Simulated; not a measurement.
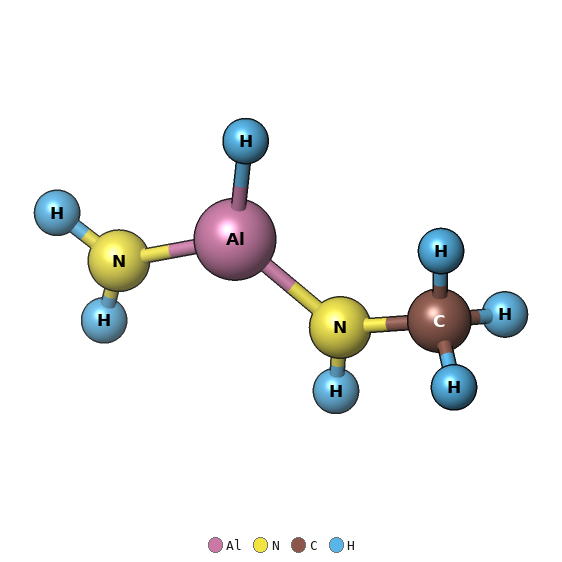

Ball-and-stick drawing of a structure. Every bond is drawn as one stick, whatever its order.

The geometry was computed by an optimisation with PBE0-D4/def2-TZVP.

Give the formula.

Answer. CH7AlN2, 11 atoms: 1 carbon, 7 hydrogen, 1 aluminium and 2 nitrogen.

How many bonds of each kind are drawn?

Answer. 3 N–H, 3 C–H, 2 Al–N, 1 C–N, 1 Al–H. Sticks follow a distance rule.

How many sets of symmetry-equivalent atoms are there?

Answer. 10: 1 Al, 1 N, 1 N, 1 C, 1 H, 1 H, 1 H, 1 H, 2 H, 1 H.

Which point group does it belong to?

Answer. Cs.

Time and hardware: the PBE0-D4/def2-TZVP run behind this (11 atoms in its input) took 42 s on 4 threads of Arm Neoverse V1. The host was shared with other jobs. The program was a development build.
